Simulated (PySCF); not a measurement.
## Electronic structure of CuH in real space

```xyz
2

Cu    0.0000    0.0000   -0.0234
H     0.0000    0.0000    1.4586
```

Computed with PySCF, PBE0/def2-TZVPP, non-relativistic Hamiltonian with scalar-relativistic core potentials where named, at a bond length of 1.482 Å.

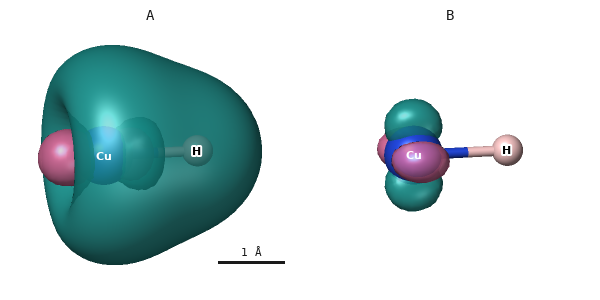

Figure 1. Two frontier orbitals, each drawn at the value that holds 80 % of its norm (teal and pink are the two phases), in no order; of a degenerate pair one member is drawn.

Label each orbital by symmetry, say whether it is occupied, and order them by energy.

Answer. Orbital B: δ, occupied, −7.88 eV; almost wholly on Cu.
Orbital A: σ, occupied, −6.65 eV; mainly on Cu (75 %).

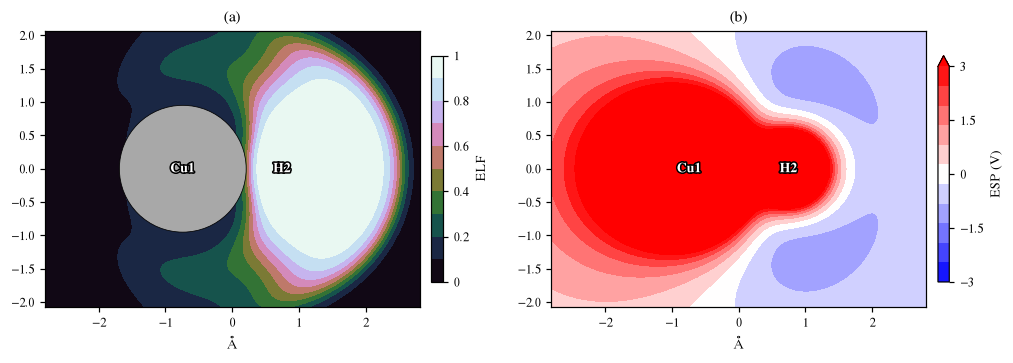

Figure 2. (a) ELF; (b) molecular electrostatic potential on a plane that holds the molecular axis. Grey discs cover the atomic cores in the ELF map.

What does the map show?

Answer. The plane passes through Cu and H nuclei.
Cu–H (1.48 Å): the ELF climbs to about 1 towards the hydrogen.
Outside the dense part of the molecule the potential is most negative (−1.1 V) near H2.

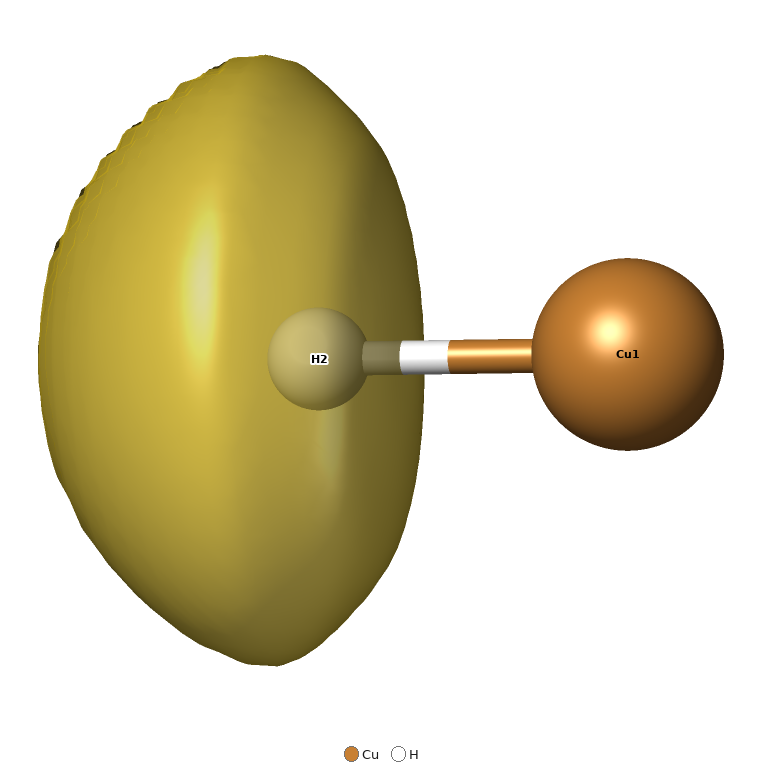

Figure 3. Isosurface of the ELF at 0.75 (yellow), seen from one side. Core shells and regions of very low density are left out.

Describe the localisation domains.

Answer. The surface consists of one region around a hydrogen nucleus.
